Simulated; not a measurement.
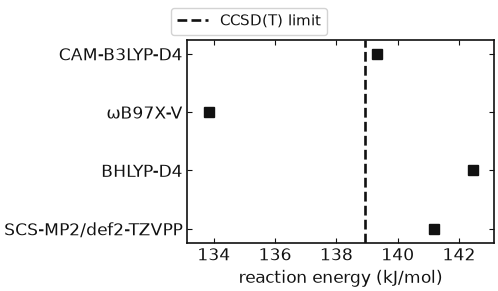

Electronic reaction energy of CH₄Cl₂OSi (CO[SiH](Cl)Cl) + C₂H₁₀OSi₂ (O[SiH2]CC[SiH3]) → CH₆Cl₂Si₂ ([SiH3]C[SiH](Cl)Cl) + C₂H₈O₂Si (COC[SiH2]O) (SMILES in brackets) at several levels (functionals in def2-TZVPP unless a basis is named), isolated molecules at PBE0-D4 triple-zeta geometries, minima by their frequencies, no zero-point or thermal terms. The line is frozen-core CCSD(T) at the basis limit (MP2 extrapolated from triple and quadruple zeta, plus CCSD(T) less MP2 in a smaller set). The distance of SCS-MP2/def2-TZVPP to the limit includes basis error.

Question: Which level comes closest to the line (CCSD(T) limit), and which misses most?

Answer: Closest CAM-B3LYP-D4 (139.3 kJ/mol), against 138.9 kJ/mol; farthest ωB97X-V (133.8 kJ/mol).

Question: What do zero-point energy and temperature add?

Answer: Zero-point change −2.8 kJ/mol; at 298.15 K and 1 bar the CCSD(T) limit plus thermal terms gives an enthalpy of reaction of 136.5 and a free energy of 134.7 kJ/mol (harmonic PBE0-D4 modes, ideal gas).

Note: one conformer of each flexible molecule.
